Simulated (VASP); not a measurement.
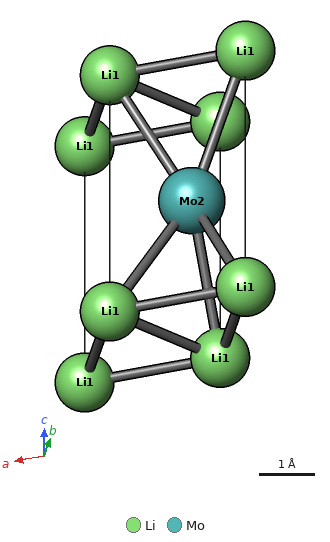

Figure 1. The starting structure (ball-and-stick view of the cell of the calculation, seen at an oblique angle; atoms are numbered from 1 in the order of the input). Near neighbours in the crystal (not all of them lie inside the picture): Li has 6 Li at 2.65 Å and 6 Mo at 2.93 Å; Mo has 6 Li at 2.93 Å and 6 Mo at 2.65 Å.

**Geometry relaxation, with input and output: LiMo**

The run: geometry relaxation of LiMo (2 atoms in the cell). Method and program: Kohn-Sham DFT of a periodic cell, PBE, VASP PAW PBE potentials, recommended, no spin polarisation (VASP 6.6.1).

The structure was built on a prototype by a generator; it need not be a known phase. It belongs to a series of runs on one base structure; here: strain = -0.01.

OSZICAR:
```
N       E                     dE             d eps       ncg     rms          rms(c)
DAV:   1     0.140876410327E+03    0.14088E+03   -0.95565E+03  3464   0.139E+03
DAV:   2    -0.923007931717E+01   -0.15011E+03   -0.14564E+03  4080   0.384E+02
DAV:   3    -0.126278352053E+02   -0.33978E+01   -0.33316E+01  4504   0.565E+01
DAV:   4    -0.127604291188E+02   -0.13259E+00   -0.13240E+00  4656   0.106E+01
DAV:   5    -0.127621910506E+02   -0.17619E-02   -0.17618E-02  4432   0.117E+00    0.130E+01
DAV:   6    -0.120168640541E+02    0.74533E+00   -0.27864E+00  3844   0.151E+01    0.271E+00
DAV:   7    -0.119417175607E+02    0.75146E-01   -0.15948E-01  3840   0.309E+00    0.152E+00
DAV:   8    -0.119303086579E+02    0.11409E-01   -0.33592E-02  3844   0.168E+00    0.473E-01
DAV:   9    -0.119296694572E+02    0.63920E-03   -0.21284E-03  4824   0.495E-01    0.120E-01
DAV:  10    -0.119296968407E+02   -0.27383E-04   -0.16835E-04  4592   0.118E-01    0.443E-02
DAV:  11    -0.119297024540E+02   -0.56133E-05   -0.21087E-05  4004   0.459E-02    0.447E-03
DAV:  12    -0.119297021407E+02    0.31331E-06   -0.12950E-06  3912   0.888E-03    0.185E-03
DAV:  13    -0.119297017404E+02    0.40033E-06   -0.11991E-07  2828   0.354E-03    0.371E-04
DAV:  14    -0.119297017503E+02   -0.98657E-08   -0.76027E-09  1816   0.936E-04
   1 F= -.11929702E+02 E0= -.11919867E+02  d E =-.119297E+02
```

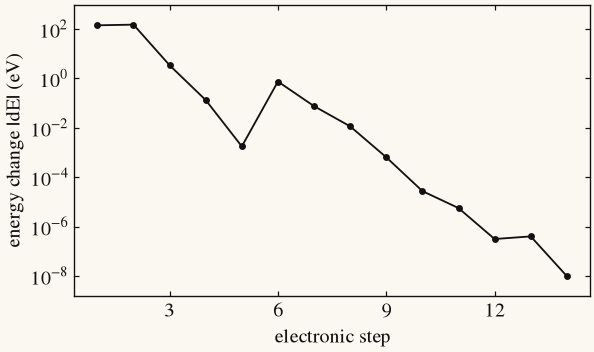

Figure 2. Convergence of the self-consistent field: energy change |dE| against the electronic step. It takes 14 electronic steps. The density is held fixed in the first few steps, and dE rises again when its update begins.

Parts of OUTCAR:
```
SYSTEM = LiMo
   PREC = Accurate
   ENCUT = 520
   EDIFF = 1E-7
   ISMEAR = -1
   LREAL = .FALSE.
   LASPH = .TRUE.
   NELM = 100
   ISIF = 2
   GGA = PE
   IBRION = 2
   NSW = 40
   EDIFFG = -0.02

 ion  position               nearest neighbor table
   1  0.000  0.000  0.000-   2 2.93   2 2.93   2 2.93   2 2.93   2 2.93   2 2.93
   2  0.333  0.667  0.500-   1 2.93   1 2.93   1 2.93   1 2.93   1 2.93   1 2.93

  LATTYP: Found a hexagonal cell.
 ALAT       =     2.6467254000
 C/A-ratio  =     1.8909064008

  Lattice vectors:

 A1 = (   2.6467254000,   0.0000000000,   0.0000000000)
 A2 = (  -1.3233627000,   2.2921272000,   0.0000000000)
 A3 = (   0.0000000000,   0.0000000000,   5.0047100000)

Analysis of symmetry for initial positions (statically):
=====================================================================
 Subroutine PRICEL returns:
 Original cell was already a primitive cell.

 Routine SETGRP: Setting up the symmetry group for a
 hexagonal supercell.

 Subroutine GETGRP returns: Found  4 space group operations
 (whereof  4 operations were pure point group operations)
 out of a pool of 24 trial point group operations.

The static configuration has the point symmetry C_2v.

Analysis of symmetry for dynamics (positions and initial velocities):
=====================================================================
 Subroutine PRICEL returns:
 Original cell was already a primitive cell.

 Routine SETGRP: Setting up the symmetry group for a
 hexagonal supercell.

 Subroutine GETGRP returns: Found  4 space group operations
 (whereof  4 operations were pure point group operations)
 out of a pool of 24 trial point group operations.

The dynamic configuration has the point symmetry C_2v.

 Subroutine INISYM returns: Found  4 space group operations
 (whereof  4 operations are pure point group operations),
 and found     1 'primitive' translations

----------------------------------------------------------------------------------------

                                     Primitive cell

  volume of cell :      30.3617

  direct lattice vectors                    reciprocal lattice vectors
     2.646725400  0.000000000  0.000000000     0.377825369  0.218137981  0.000000000
    -1.323362700  2.292127200  0.000000000     0.000000000  0.436275962  0.000000000
     0.000000000  0.000000000  5.004710000     0.000000000  0.000000000  0.199811777

  length of vectors
     2.646725400  2.646721734  5.004710000     0.436275358  0.436275962  0.199811777

  position of ions in fractional coordinates (direct lattice)
     0.000000000  0.000000000  0.000000000
     0.333330000  0.666670000  0.500000000

  ion indices of the primitive-cell ions
   primitive index   ion index
                 1           1
                 2           2

----------------------------------------------------------------------------------------

 KPOINTS: Automatic mesh

Automatic generation of k-mesh.
 Grid dimensions read from file:
 generate k-points for:   11   11    6

 Generating k-lattice:

  Cartesian coordinates                     Fractional coordinates (reciprocal lattice)
     0.034347761  0.019830726  0.000000000     0.090909091  0.000000000  0.000000000
     0.000000000  0.039661451  0.000000000     0.000000000  0.090909091  0.000000000
     0.000000000  0.000000000  0.033301963     0.000000000  0.000000000  0.166666667

  Length of vectors
     0.039661396  0.039661451  0.033301963

  Shift w.r.t. Gamma in fractional coordinates (k-lattice)
     0.000000000  0.000000000  0.000000000

 Subroutine IBZKPT returns following result:
 ===========================================

 Found    144 irreducible k-points:

 Following reciprocal coordinates:
            Coordinates               Weight
  0.000000  0.000000  0.000000      1.000000
  0.090909 -0.000000  0.000000      4.000000
 -0.090909  0.090909  0.000000      2.000000
  0.181818  0.000000  0.000000      4.000000
 -0.181818  0.181818  0.000000      2.000000
  0.272727 -0.000000  0.000000      4.000000
 -0.272727  0.272727  0.000000      2.000000
  0.363636 -0.000000  0.000000      4.000000
 -0.363636  0.363636  0.000000      2.000000
  0.454545 -0.000000  0.000000      4.000000
 -0.454545  0.454545  0.000000      2.000000
  0.090909  0.090909  0.000000      2.000000
 -0.090909  0.181818  0.000000      4.000000
  0.181818  0.090909  0.000000      4.000000
 -0.090909  0.272727  0.000000      4.000000
 -0.272727  0.181818  0.000000      4.000000
  0.272727  0.090909  0.000000      4.000000
 -0.090909  0.363636  0.000000      4.000000
 -0.363636  0.272727  0.000000      4.000000
  0.363636  0.090909  0.000000      4.000000
 -0.090909  0.454545  0.000000      4.000000
 -0.454545  0.363636  0.000000      4.000000
  0.454545  0.090909  0.000000      4.000000
  0.454545  0.454545  0.000000      2.000000
 [... further k-points ...]
   k-points           NKPTS =    144   k-points in BZ     NKDIM =    144   number of bands    NBANDS=     12
   number of dos      NEDOS =    301   number of ions     NIONS =      2
   total plane-waves  NPLWV =  16000
   dimension x,y,z NGX =    20 NGY =   20 NGZ =   40
   dimension x,y,z NGXF=    40 NGYF=   40 NGZF=   80
   ions per type =               1   1
   NGX,Y,Z   is equivalent  to a cutoff of  12.56, 12.56, 13.29 a.u.
   NGXF,Y,Z  is equivalent  to a cutoff of  25.12, 25.12, 26.57 a.u.
 SYSTEM =  LiMo
   PREC   = accura    normal or accurate (medium, high low for compatibility)
   ISTART =      0    job   : 0-new  1-cont  2-samecut
   ICHARG =      2    charge: 1-file 2-atom 10-const
   ISPIN  =      1    spin polarized calculation?
   LNONCOLLINEAR =      F non collinear calculations
   LSORBIT =      F    spin-orbit coupling
   LASPH  =      T    aspherical Exc in radial PAW
   ENCUT  =  520.0 eV  38.22 Ry    6.18 a.u.   4.92  4.92  9.31*2*pi/ulx,y,z
   NELM   =    100;   NELMIN=  2; NELMDL= -5     # of ELM steps
   EDIFF  = 0.1E-06   stopping-criterion for ELM
   LREAL  =      F    real-space projection
   EDIFFG = -.2E-01   stopping-criterion for IOM
   NSW    =     40    number of steps for IOM
   IBRION =      2    ionic relax: 0-MD 1-quasi-New 2-CG
   NFREE  =      1    steps in history (QN), initial steepest desc. (CG)
   ISIF   =      2    stress and relaxation
   ISYM   =      2    0-nonsym 1-usesym 2-fastsym
   POTIM  = 0.5000    time-step for ionic-motion
   TEBEG  =    0.0;   TEEND  =   0.0 temperature during run
   PSTRESS=    0.0 pullay stress
   NELECT =      17.0000    total number of electrons
   NUPDOWN=      -1.0000    fix difference up-down
   EMIN   =  10.00;   EMAX   =-10.00  energy-range for DOS
   EFERMI =   0.00;   METHOD = LEGACY
   ISMEAR =    -1;   SIGMA  =   0.05  broadening in eV -4-tet -1-fermi 0-gaus
   EFERMI_NEDOS =   21; number of points for ismear=-14 and -15
   IALGO  =     38    algorithm
   IMIX   =      4    mixing-type and parameters
     AMIX     =   0.40;   BMIX     =  1.00
     AMIX_MAG =   1.60;   BMIX_MAG =  1.00
  volume/ion in A,a.u.               =      15.18       102.45
  Fermi-wavevector in a.u.,A,eV,Ry     =   1.349322  2.549849 24.771721  1.820670
  Thomas-Fermi vector in A             =   2.476918
   LORBIT       =      0    0 simple, 1 ext, 2 COOP (PROOUT), +10 PAW based schemes
   GGA     = PE    functional components
   LHFCALC =     F    Hartree Fock is set to
   AEXX    =    0.0000 exact exchange contribution
   IVDW    =     0    specifies the selected vdW correction
   LEPSILON=     F    determine dielectric tensor
   LRPA    =     F    only Hartree local field effects (RPA)
 conjugate gradient relaxation of ions
 non-spin polarized calculation
  energy-cutoff  :      520.00
  volume of cell :       30.36
 maximum number of plane-waves:       837
   NGX =  9   NGY =  9   NGZ = 19

 number of electron      17.0000009 magnetization

 Free energy of the ion-electron system (eV)
  ---------------------------------------------------
  ext. energy  EPLUGINS =         0.00000000
  ---------------------------------------------------
  free energy    TOTEN  =       -11.92970175 eV

  energy without entropy =      -11.91003251  energy(sigma->0) =      -11.91986713

 E-fermi :   6.7595     XC(G=0): -10.7727     alpha+bet :-15.2173

 val. band max:        6.7383579474   @ k =   0.2727   0.2727   0.1667
 cond. band min:       6.7709605829   @ k =  -0.4545   0.4545   0.3333
 fundamental gap:      0.0326026355
 Fermi energy:         6.7594577932

 k-point     1 :       0.0000    0.0000    0.0000
  band No.  band energies     occupation
      1     -54.0192      2.00000
      2     -38.5547      2.00000
      3     -28.1406      2.00000
      4     -27.0769      2.00000
      5     -27.0768      2.00000
      6       1.2717      2.00000
      7       3.4673      2.00000
      8       6.4282      1.99735
      9       6.4459      1.99623
     10       6.4459      1.99622
     11       9.8592      0.00000
     12       9.8592      0.00000

 k-point     2 :       0.0909   -0.0000    0.0000
  band No.  band energies     occupation
      1     -53.9947      2.00000
      2     -38.5500      2.00000
      3     -28.1182      2.00000
      4     -27.2272      2.00000
      5     -27.1104      2.00000
      6       1.6135      2.00000
      7       3.6713      2.00000
      8       6.1396      1.99999
      9       6.1634      1.99999
     10       6.7761      0.83507
     11       9.7514      0.00000
     12      10.0345      0.00000

 k-point     3 :      -0.0909    0.0909    0.0000
  band No.  band energies     occupation
      1     -53.9947      2.00000
      2     -38.5500      2.00000
      3     -28.1182      2.00000
      4     -27.2272      2.00000
      5     -27.1104      2.00000
      6       1.6135      2.00000
      7       3.6713      2.00000
      8       6.1396      1.99999
      9       6.1634      1.99999
     10       6.7761      0.83510
     11       9.7514      0.00000
     12      10.0345      0.00000

 k-point     4 :       0.1818    0.0000    0.0000
  band No.  band energies     occupation
      1     -53.9284      2.00000
      2     -38.5373      2.00000
      3     -28.0577      2.00000
      4     -27.6206      2.00000
      5     -27.1995      2.00000
      6       2.4334      2.00000
      7       4.1403      2.00000
      8       5.5046      2.00000
      9       5.7295      2.00000
     10       7.7273      0.00000
     11       9.4741      0.00000
     12      10.5612      0.00000

 k-point     5 :      -0.1818    0.1818    0.0000
  band No.  band energies     occupation
      1     -53.9284      2.00000
      2     -38.5373      2.00000
      3     -28.0577      2.00000
      4     -27.6206      2.00000
      5     -27.1995      2.00000
      6       2.4334      2.00000
      7       4.1403      2.00000
      8       5.5046      2.00000
      9       5.7295      2.00000
     10       7.7272      0.00000
     11       9.4742      0.00000
     12      10.5612      0.00000

 [... the levels of 18 k-points are left out ...]

 k-point    24 :       0.4545    0.4545    0.0000
  band No.  band energies     occupation
      1     -53.6953      2.00000
      2     -38.4942      2.00000
      3     -28.7972      2.00000
      4     -27.8466      2.00000
      5     -27.5823      2.00000
      6       2.7393      2.00000
      7       3.8123      2.00000
      8       6.1392      1.99999
      9       8.1115      0.00000
     10       8.7294      0.00000
     11      11.5358      0.00000
     12      13.2817      0.00000

 [... further k-points ...]

------------------------ aborting loop because EDIFF is reached ----------------------------------------

  FORCE on cell =-STRESS in cart. coord.  units (eV):
  Direction    XX          YY          ZZ          XY          YZ          ZX
  --------------------------------------------------------------------------------------
  -------------------------------------------------------------------------------------
  Total        1.0936809      1.0936117      0.0451078     -0.0000564      0.0000000      0.0000000
  in kB       57.7131377     57.7094855      2.3803221     -0.0029783      0.0000000      0.0000000
  external PRESSURE =      39.2676484 kB  Pullay stress =       0.0000000 kB

 VOLUME and BASIS-vectors are now :
 -----------------------------------------------------------------------------
  energy-cutoff  :      520.00
  volume of cell :       30.36
      direct lattice vectors                 reciprocal lattice vectors
     2.646725400  0.000000000  0.000000000     0.377825369  0.218137981  0.000000000
    -1.323362700  2.292127200  0.000000000     0.000000000  0.436275962  0.000000000
     0.000000000  0.000000000  5.004710000     0.000000000  0.000000000  0.199811777

 POSITION                                       TOTAL-FORCE (eV/Angst)
 -----------------------------------------------------------------------------------
      0.00000      0.00000      0.00000        -0.000005      0.000003      0.000000
     -0.00001      1.52809      2.50236         0.000005     -0.000003      0.000000
 -----------------------------------------------------------------------------------
    total drift:                               -0.000002     -0.000001      0.000000

  FREE ENERGIE OF THE ION-ELECTRON SYSTEM (eV)
  ---------------------------------------------------
  free  energy   TOTEN  =       -11.9297017503 eV

  energy  without entropy=      -11.9100325118  energy(sigma->0) =      -11.91986713

 reached required accuracy - stopping structural energy minimisation
```

CONTCAR:
```
LiMo
   1.00000000000000
     2.6467253999999998    0.0000000000000000    0.0000000000000000
    -1.3233626999999999    2.2921271999999999    0.0000000000000000
     0.0000000000000000    0.0000000000000000    5.0047100000000002
  Li              Mo
     1     1
Direct
     0.0000000000000000    0.0000000000000000    0.0000000000000000
     0.3333299999999966    0.6666700000000034    0.5000000000000000

  0.00000000E+00  0.00000000E+00  0.00000000E+00
  0.00000000E+00  0.00000000E+00  0.00000000E+00
```

The run was set up as follows.

INCAR:
```
SYSTEM = LiMo
PREC = Accurate ; ENCUT = 520
EDIFF = 1E-7 ; ISMEAR = -1
SIGMA = 0.05 ; LREAL = .FALSE.
LASPH = .TRUE. ; NELM = 100
ALGO = Normal ; ISIF = 2
LWAVE = .FALSE. ; LCHARG = .FALSE.
GGA = PE ; IBRION = 2
NSW = 40 ; EDIFFG = -0.02
```

KPOINTS:
```
Automatic mesh
0
G
  11 11 6
  0 0 0
```

POSCAR:
```
LiMo
1.0
    2.6467254000      0.0000000000      0.0000000000
   -1.3233627000      2.2921272000      0.0000000000
    0.0000000000      0.0000000000      5.0047100000
Li Mo
1 1
Direct
    0.0000000000      0.0000000000      0.0000000000
    0.3333300000      0.6666700000      0.5000000000
```

Launch command:
```bash
cat potpaw_PBE.64/Li_sv/POTCAR potpaw_PBE.64/Mo_sv/POTCAR > POTCAR
mpirun -np 1 vasp_std > vasp.out
```

Key numbers:

```csv
quantity,value
outcome,converged
space group (tolerance 0.01 Å),P-6m2 (187)
electrons treated,17
free energy,−11.9297 eV
Fermi energy,6.759 eV
gap on the k-point mesh,none (metallic)
pressure,3.93 GPa
final volume,30.36 Å³
largest force (length of the vector),under 0.001 eV/Å
hardware,"1 thread of Intel Xeon (Sapphire Rapids), 256 GiB of memory available, shared host"
wall time,43 s
peak memory,0.18 GiB
```
